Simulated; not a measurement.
Run report: PtHS2, single-point calculation (part 1 of 2)

The run: single-point calculation of PtHS2 (slab, 4 atoms in the cell). Method and program: DFT PBE+D3(BJ), scalar-relativistic, plane waves, PAW, PAW set soft_1, spin-polarised.

Figures and captions count atoms from 1; the log counts them from 0 in places.

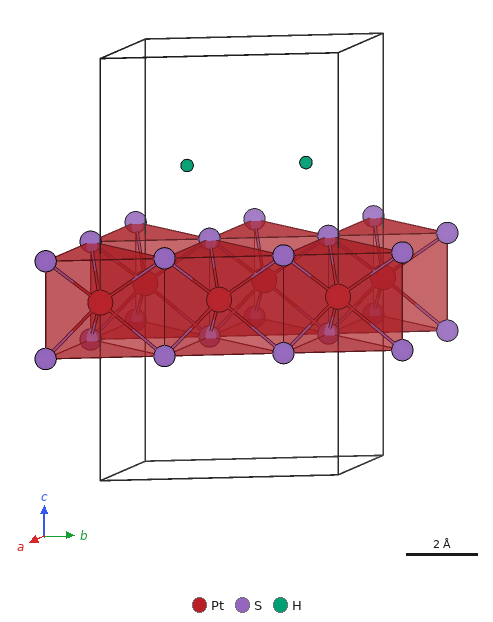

*The input geometry (polyhedral view of the 1 × 2 repeat of the cell, with the vacuum cut short, seen slightly off an axis; polyhedra are completed across the faces of the cell). An atom can appear more than once, as a periodic image.*

### Input
```yaml
crystal:
  lattice:
    - [3.4284633561, 0.0, 0.0]
    - [-1.714231678, 2.9691363623, 0.0]
    - [0.0, 0.0, 19.8345035044]
  atoms:
    - { symbol: Pt, position: [0.0, 0.0, 0.2731226295] }
    - { symbol: S, position: [0.3333333333, 0.6666666667, 0.3445764853] }
    - { symbol: S, position: [0.3333333333, 0.6666666667, 0.2016687738] }
    - { symbol: H, position: [0.8333333333, 0.6666666667, 0.4660819215], spin: 1.0 }
basis:
  ecutwfc: 420
kpoints:
  mp_grid: { grid: [9, 9, 1] }
hamiltonian:
  xc: pbe
  pseudopotentials: { kind: paw, paw: { folder: soft_1 } }
  dispersion: d3bj
scf:
  occupations: { method: gaussian, width: 0.1 }
output:
  forces: true
  eigenvalues: true
  populations: true
  write_density: true
  write_potential: true
  elf: true
  volumetric_format: npy
magnetization:
  spin_polarized: true
efield:
  axis: 3
  dipole_correction: true
  ramp_width: 0.04
```

Machine: 1 thread of Arm Neoverse V2, 24 GiB of memory available, shared host.

Command:
```bash
dft run input.yaml --threads 1 --pin off --max-ram 3072MiB --backend cpu --events-out ev --progress --plain --runs-dir out
```

### The program's output
```
Engine: dft, aarch64-unknown-linux-gnu
Pseudopotentials: kind: paw
Pseudopotential: Pt, paw, valence charge 18, recommended cutoff 420 eV (normal), [file]
Pseudopotential: S, paw, valence charge 6, recommended cutoff 420 eV (normal), [file]
Pseudopotential: H, paw, valence charge 1, recommended cutoff 420 eV (normal), [file]
Functional definition: PBE
  parameter kappa = 0.804
  parameter beta = 0.06672455060314922
  exchange = pbe_x(kappa = kappa, mu = beta*pi^2/3)
  correlation = pbe_c(beta = beta)
Crystal: 4 atoms, lattice volume = 201.907 Å³
Basis set: ecut = 420 eV, 3931 PW (Γ), exchange–correlation on 48×48×270 points (8 copies of the dense FFT grid, shifted against one another)
Bands: 20, of which v1, the nominal top of the filled ones, is band 16 counted from 1 (15 counted from 0)
Symmetry: 2 space group operations
k-points: 25 of 81 (time reversal used)
Non-local potential: Pt, projectors of the file, l = 0: 3, l = 1: 2, l = 2: 2, l = 3: 1
Non-local potential: S, projectors of the file, l = 0: 2, l = 1: 2, l = 2: 1
Non-local potential: H, projectors of the file, l = 0: 2, l = 1: 1
PAW form: soft (Blöchl's): semilocal exchange-correlation on the pseudo side does not see the compensation charge
PAW one-centre angular grid: Pt, 590 points (default); XC on 64 Gauss nodes
PAW one-centre angular grid: S, 110 points (default); XC on 64 Gauss nodes
PAW one-centre angular grid: H, 110 points (default); XC on 64 Gauss nodes
Starting moments: Σ|m| = 1 μB on 1 of 4 sites
Initial wavefunctions: pseudopotential atomic-orbital guess
Functional: x = pbe(κ = 0.804, μ = 0.2195149727645171), c = pbe(β = 0.06672455060314922)
SCF iter   1: F=—  HF=-14343.762950 eV  |F-HF|=—  |Δ(HF+E_count)|=         —  Δρ=2.57e-2 (↑2.57e-2 ↓2.33e-2)  dr2=6.85e0  dr2_m=9.03e-3  M=0.745 μB ∫|m|=1.019 μB  β_m=0.30  ethr=3.10e-3  p=-0.000 e·Å  D=-3.03e-6 V/Å  ΔV_dip=0.00 eV  dr2_dipole=2.28e-2  V_vac-E_F(+/−)=4.74/4.74 eV  ⟨swp⟩=10.5  Hψ=7108  notcnv=0
efield: sawtooth ramp at fractional position 0.8139 (placed from the atoms, in the widest stretch of the axis that holds none; the zero of the levels goes with the place), width 0.0400; the density the first Hamiltonian is built on has a dipole p = -0.000 e·Å; the dipole correction subtracts the counter field D = -3.03e-6 V/Å, which shifts the + side's vacuum level by +0.00 eV against the − side's; the planar-averaged density in the ramp window peaks in size at 3.9e-6 e/Å³
preconditioner: auto → LDOS  [metal: Δε(μ)=0.103 eV  Ē_g=8.414 eV  σ=0.100 eV  W_gap=0.49  n_scr=12 (ndim 8)  ℏωp=12.5 eV  f_vac=0.601  D(μ)=2.70/eV (n_scr^D=8)]
spin=Collinear: LDOS preconditioning applied to the charge; magnetization (m = ρ↑ − ρ↓) channel mixes plain (no charge-response kernel on spin).
SCF iter   2: F=—  HF=-14343.265884 eV  |F-HF|=—  |Δ(HF+E_count)|=   4.97e-1  Δρ=1.83e-2 (↑1.83e-2 ↓1.64e-2)  dr2=3.89e0  dr2_m=6.37e-3  M=0.704 μB ∫|m|=1.052 μB  β_m=1.00  ethr=3.10e-3  p=-0.006 e·Å  D=-5.63e-3 V/Å  ΔV_dip=0.11 eV  dr2_dipole=2.20e-3  V_vac-E_F(+/−)=4.89/4.78 eV  ⟨swp⟩=2.0  Hψ=1594  notcnv=0  defer=11  κ⁻¹=1.0e0(r=1)
preconditioner: auto → none  [insulator: Δε(μ)=0.115 eV  Ē_g=8.382 eV  σ=0.100 eV  W_gap=0.52  n_scr=12 (ndim 8)  ℏωp=12.5 eV  f_vac=0.603  D(μ)=2.52/eV (n_scr^D=8)  ε∞_Penn≈3.2]
SCF iter   3: F=—  HF=-14343.125829 eV  |F-HF|=—  |Δ(HF+E_count)|=   1.40e-1  Δρ=1.28e-2 (↑1.28e-2 ↓1.15e-2)  dr2=7.03e0  dr2_m=3.80e-3  M=0.840 μB ∫|m|=0.986 μB  β_m=1.00  ethr=3.10e-3  p=0.073 e·Å  D=6.54e-2 V/Å  ΔV_dip=-1.30 eV  dr2_dipole=1.77e0  V_vac-E_F(+/−)=4.88/6.18 eV  ⟨swp⟩=3.7  Hψ=2923  notcnv=0  defer=11  κ⁻¹=2.9e-2(r=2)
SCF iter   4: F=—  HF=-14342.754922 eV  |F-HF|=—  |Δ(HF+E_count)|=   3.71e-1  Δρ=6.02e-3 (↑5.83e-3 ↓6.02e-3)  dr2=4.82e-1  dr2_m=4.41e-3  M=0.676 μB ∫|m|=1.076 μB  β_m=1.00  ethr=3.10e-3  p=-0.036 e·Å  D=-3.23e-2 V/Å  ΔV_dip=0.64 eV  dr2_dipole=9.92e-2  V_vac-E_F(+/−)=5.82/5.18 eV  ⟨swp⟩=3.0  Hψ=1964  notcnv=0  defer=7  κ⁻¹=1.3e-3(r=3)
SCF iter   5: F=—  HF=-14342.704064 eV  |F-HF|=—  |Δ(HF+E_count)|=   5.09e-2  Δρ=1.72e-3 (↑1.72e-3 ↓1.66e-3)  dr2=1.05e-2  dr2_m=7.20e-4  M=0.640 μB ∫|m|=1.136 μB  β_m=1.00  ethr=1.55e-3  p=-0.008 e·Å  D=-7.09e-3 V/Å  ΔV_dip=0.14 eV  dr2_dipole=3.36e-4  V_vac-E_F(+/−)=5.40/5.25 eV  ⟨swp⟩=2.4  Hψ=1469  notcnv=0  defer=7  κ⁻¹=5.5e-4(r=4)
SCF iter   6: F=—  HF=-14342.706926 eV  |F-HF|=—  |Δ(HF+E_count)|=   2.86e-3  Δρ=9.27e-4 (↑9.27e-4 ↓8.57e-4)  dr2=2.62e-3  dr2_m=1.15e-4  M=0.631 μB ∫|m|=1.157 μB  β_m=1.00  ethr=3.39e-5  p=-0.006 e·Å  D=-5.75e-3 V/Å  ΔV_dip=0.11 eV  dr2_dipole=1.08e-5  V_vac-E_F(+/−)=5.36/5.24 eV  ⟨swp⟩=2.2  Hψ=1730  notcnv=0  defer=7  κ⁻¹=7.0e-5(r=5)
SCF iter   7: F=—  HF=-14342.708264 eV  |F-HF|=—  |Δ(HF+E_count)|=   1.34e-3  Δρ=2.87e-4 (↑2.82e-4 ↓2.87e-4)  dr2=2.80e-4  dr2_m=1.75e-5  M=0.628 μB ∫|m|=1.166 μB  β_m=1.20  ethr=8.44e-6  p=-0.005 e·Å  D=-4.26e-3 V/Å  ΔV_dip=0.08 eV  dr2_dipole=2.88e-6  V_vac-E_F(+/−)=5.32/5.24 eV  ⟨swp⟩=2.5  Hψ=1675  notcnv=0  defer=7
Mixer restart at iter 7: flushing history
spin-set hold released at iteration 7 (site moments contracting): the magnetisation degrees of freedom join the quasi-Newton model from the next iteration; the mixer history was flushed
SCF iter   8: F=—  HF=-14342.708538 eV  |F-HF|=—  |Δ(HF+E_count)|=   2.74e-4  Δρ=1.99e-4 (↑1.99e-4 ↓1.76e-4)  dr2=9.30e-4  dr2_m=2.87e-6  M=0.627 μB ∫|m|=1.172 μB  β_m=1.20  ethr=9.04e-7  p=-0.006 e·Å  D=-4.94e-3 V/Å  ΔV_dip=0.10 eV  dr2_dipole=3.08e-4  V_vac-E_F(+/−)=5.33/5.23 eV  ⟨swp⟩=2.2  Hψ=1488  notcnv=0  defer=7  κ⁻¹=1.0e0(r=1)
density mixer auto → broyden: gapped, with few screened modes (density of states about μ 1.04 of a free-electron gas's, 12 screened modes)
SCF iter   9: F=—  HF=-14342.708517 eV  |F-HF|=—  |Δ(HF+E_count)|=   2.17e-5  Δρ=1.76e-4 (↑1.64e-4 ↓1.76e-4)  dr2=1.92e-4  dr2_m=1.57e-6  M=0.628 μB ∫|m|=1.172 μB  β_m=1.20  ethr=9.04e-7  p=-0.004 e·Å  D=-3.34e-3 V/Å  ΔV_dip=0.07 eV  dr2_dipole=1.31e-5  V_vac-E_F(+/−)=5.31/5.24 eV  ⟨swp⟩=1.6  Hψ=1045  notcnv=0  defer=7  κ⁻¹=1.7e-2(r=2)
SCF iter  10: F=—  HF=-14342.708638 eV  |F-HF|=—  |Δ(HF+E_count)|=   1.22e-4  Δρ=9.69e-5 (↑9.65e-5 ↓9.69e-5)  dr2=2.75e-5  dr2_m=9.51e-8  M=0.627 μB ∫|m|=1.174 μB  β_m=1.20  ethr=6.19e-7  p=-0.003 e·Å  D=-2.88e-3 V/Å  ΔV_dip=0.06 eV  dr2_dipole=1.53e-7  V_vac-E_F(+/−)=5.30/5.25 eV  ⟨swp⟩=1.2  Hψ=1016  notcnv=0  defer=7  κ⁻¹=6.9e-3(r=3)
SCF iter  11: F=—  HF=-14342.708685 eV  |F-HF|=—  |Δ(HF+E_count)|=   4.63e-5  Δρ=3.76e-5 (↑3.74e-5 ↓3.76e-5)  dr2=6.72e-6  dr2_m=2.36e-7  M=0.627 μB ∫|m|=1.175 μB  β_m=1.20  ethr=8.87e-8  p=-0.003 e·Å  D=-2.34e-3 V/Å  ΔV_dip=0.05 eV  dr2_dipole=5.87e-7  V_vac-E_F(+/−)=5.29/5.25 eV  ⟨swp⟩=2.0  Hψ=1498  notcnv=0  defer=7  κ⁻¹=2.4e-3(r=4)
SCF iter  12: F=—  HF=-14342.708698 eV  |F-HF|=—  |Δ(HF+E_count)|=   1.36e-5  Δρ=2.36e-5 (↑2.17e-5 ↓2.36e-5)  dr2=1.82e-6  dr2_m=9.83e-8  M=0.628 μB ∫|m|=1.174 μB  β_m=1.20  ethr=2.17e-8  p=-0.003 e·Å  D=-2.43e-3 V/Å  ΔV_dip=0.05 eV  dr2_dipole=1.35e-7  V_vac-E_F(+/−)=5.29/5.25 eV  ⟨swp⟩=2.2  Hψ=1418  notcnv=0  defer=7  κ⁻¹=3.7e-4(r=5)
SCF iter  13: F=—  HF=-14342.708711 eV  |F-HF|=—  |Δ(HF+E_count)|=   1.24e-5  Δρ=5.01e-6 (↑4.94e-6 ↓5.01e-6)  dr2=1.08e-7  dr2_m=2.78e-9  M=0.628 μB ∫|m|=1.174 μB  β_m=1.20  ethr=5.88e-9  p=-0.003 e·Å  D=-2.56e-3 V/Å  ΔV_dip=0.05 eV  dr2_dipole=5.40e-9  V_vac-E_F(+/−)=5.30/5.25 eV  ⟨swp⟩=2.0  Hψ=1535  notcnv=0  defer=7  κ⁻¹=2.2e-5(r=6)
SCF iter  14: F=-14342.708711 eV  HF=-14342.708711 eV  |F-HF|=5.81e-8  |Δ(HF+E_count)|=   3.94e-7  Δρ=2.48e-6 (↑2.25e-6 ↓2.48e-6)  dr2=1.86e-8  dr2_m=2.95e-10  M=0.628 μB ∫|m|=1.174 μB  ethr=3.23e-10  p=-0.003 e·Å  D=-2.58e-3 V/Å  ΔV_dip=0.05 eV  dr2_dipole=7.11e-10  V_vac-E_F(+/−)=5.30/5.25 eV  ⟨swp⟩=15.5  Hψ=8346  notcnv=0
SCF 1 converged in 14 iterations: F = -14342.708711 eV  dr2 = 1.86e-8
  greatest PAW one-centre occupation: 1.000 electrons in one spin orbital (limit 2), on the Pt atom at site 0 (counted from 0), in its partial waves of l = 0
```

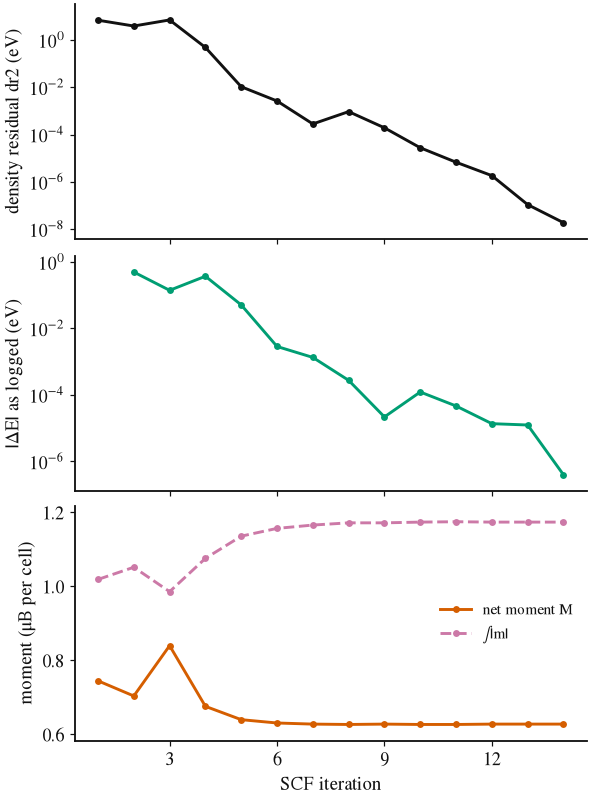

*Convergence of the self-consistent field: density residual dr2, size of the energy change and magnetic moment against the SCF iteration.*

The residual comes down, with one marked jump up, by a factor of about 3, at step 8. The net moment goes from 0.7 to 0.6 μB per cell.

Cost: the PBE+D3(BJ) single point behind this (4 atoms in its input) needed 28 s of wall time on one thread of Arm Neoverse V2. The machine was shared, so the time is rough. The program was a development build.
